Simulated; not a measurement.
**Ga4BiAs3: a trial structure relaxed**

Where does Ga4BiAs3 go from the start given, BaMg4Si3 type (P4/mmm, No. 123)?

Method: DFT PBE, scalar-relativistic, plane waves, PAW.

## Step 1: The structure to begin with

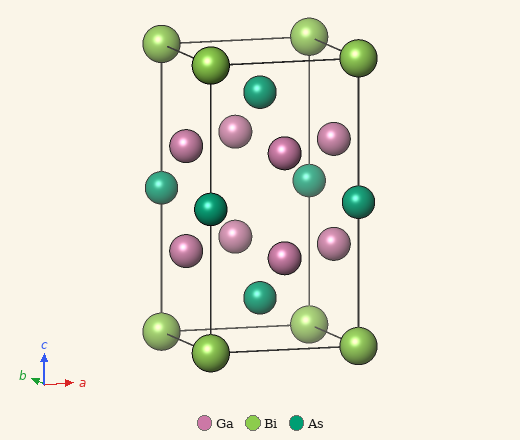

The starting structure, seen slightly off an axis (gallium pink, bismuth green, arsenic teal). Atoms on the faces are drawn again on the opposite ones.

Structure file:

```
CELL_PARAMETERS angstrom
4.92754 0.00000 0.00000
0.00000 4.92754 0.00000
0.00000 0.00000 9.20542
ATOMIC_POSITIONS crystal
Ga 0.00000 0.50000 0.31760
Ga 0.50000 0.00000 0.31760
Ga 0.00000 0.50000 0.68240
Ga 0.50000 0.00000 0.68240
Bi 0.00000 0.00000 0.00000
As 0.00000 0.00000 0.50000
As 0.50000 0.50000 0.14270
As 0.50000 0.50000 0.85730
```

This is candidate A: BaMg4Si3 type (P4/mmm, No. 123).

## Step 2: A first look at the start (candidate A)

Contents of input.yaml:

```yaml
crystal:
  lattice:
    - [4.9275445817, 0.0, 0.0]
    - [0.0, 4.9275445817, 0.0]
    - [0.0, 0.0, 9.205420486]
  atoms:
    - { symbol: Ga, position: [0.0, 0.5, 0.3176] }
    - { symbol: Ga, position: [0.5, 0.0, 0.3176] }
    - { symbol: Ga, position: [0.0, 0.5, 0.6824] }
    - { symbol: Ga, position: [0.5, 0.0, 0.6824] }
    - { symbol: Bi, position: [0.0, 0.0, 0.0] }
    - { symbol: As, position: [0.0, 0.0, 0.5] }
    - { symbol: As, position: [0.5, 0.5, 0.1427] }
    - { symbol: As, position: [0.5, 0.5, 0.8573] }
basis:
  ecutwfc: 420
kpoints:
  mp_grid: { grid: [4, 4, 2] }
hamiltonian:
  xc: pbe
scf:
  occupations: { method: gaussian, width: 0.1 }
  lower_state_search: "off"
output:
  forces: true
  stress: true
  eigenvalues: true
```

The run is started by

```
dft run input.yaml --threads 1 --pin off --max-ram 2560MiB --backend cpu --events-out ev --progress --plain --runs-dir out
```

The program printed, cut to the lines that bear on the results:

```text
[...]
SCF converged after 8 iterations
Free energy (F): -42095.150092 eV
[...]
E sigma→0 (E₀):  -42095.136268 eV
Entropy (-TS):   -0.027648 eV (-3.456 meV/atom)
Fermi energy:    7.043812 eV
[...]
--- Forces (eV/Å), atoms counted from 1 ---
  atom   1  Ga     0.00000000     0.00000000    -0.25361906
  atom   2  Ga     0.00000000     0.00000000    -0.25361906
  atom   3  Ga     0.00000000     0.00000000     0.25361906
  atom   4  Ga     0.00000000     0.00000000     0.25361906
  atom   5  Bi     0.00000000     0.00000000     0.00000000
  atom   6  As    -0.00000000     0.00000000     0.00000000
  atom   7  As     0.00000000     0.00000000     0.32889024
  atom   8  As     0.00000000     0.00000000    -0.32889024
[...]
--- Stress (GPa, compression-positive) ---
       -6.505196       0.000000       0.000000
        0.000000      -6.505196       0.000000
        0.000000       0.000000      -4.639378
  P = ⅓ Tr σ = -5.8833 GPa (-58.833 kbar)
--- Band table (eV; the first three rows and the last of 12) ---
[...]
```

Run time: 5.9 s. Hardware: 1 thread of Intel Xeon 6975P-C (Granite Rapids), shared host; peak memory 0.6 GiB.

Read-out: pressure -5.9 GPa, largest force 0.33 eV/Å, gap on this mesh none (metal). With stress or forces this large, a rough relaxation on a coarse mesh goes ahead of the careful one.

(Continued in part 2 of 4.)
